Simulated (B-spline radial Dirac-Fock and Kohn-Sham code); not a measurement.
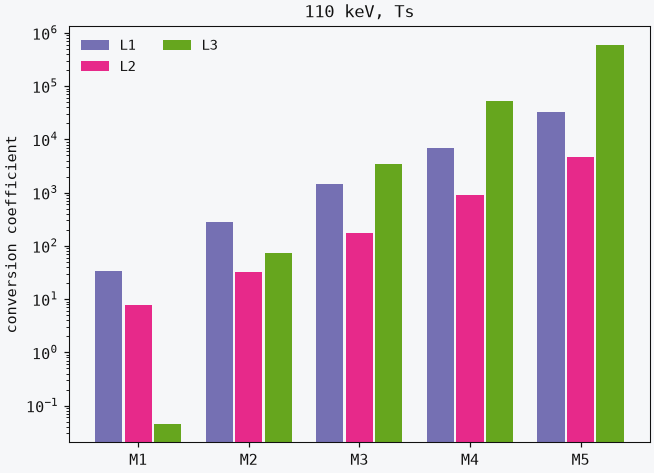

Internal conversion coefficients by shell for magnetic multipoles at a transition energy of 110 keV (K and L shells). System: tennessine (Z = 117). The calculation used a Dirac–Hartree–Slater potential of the neutral atom, no hole, surface-current nucleus (a B-spline radial code).

What are the L1 : L2 : L3 ratios for M2?

3.86 : 0.445 : 1.
